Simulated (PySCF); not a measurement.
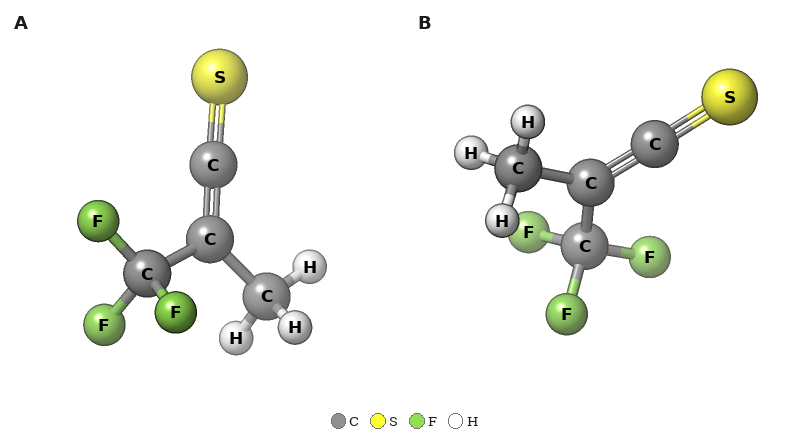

Distant atoms are faded towards the background colour. The geometry was computed by an optimisation with GFN2-xTB. No frequency run is at hand to confirm it as a minimum.

> Are A and B the same structure? If not, how do they differ?

Yes. They are the same structure, C4H3F3S (CC(=C=S)C(F)(F)F), seen from two directions. With point group Cs it is achiral, so its mirror image would be the same too.

Time and hardware: the TDDFT wB97X-D/def2-SVPD run behind this (11 atoms in its input) took 40 s of wall time on one thread (processor not recorded).
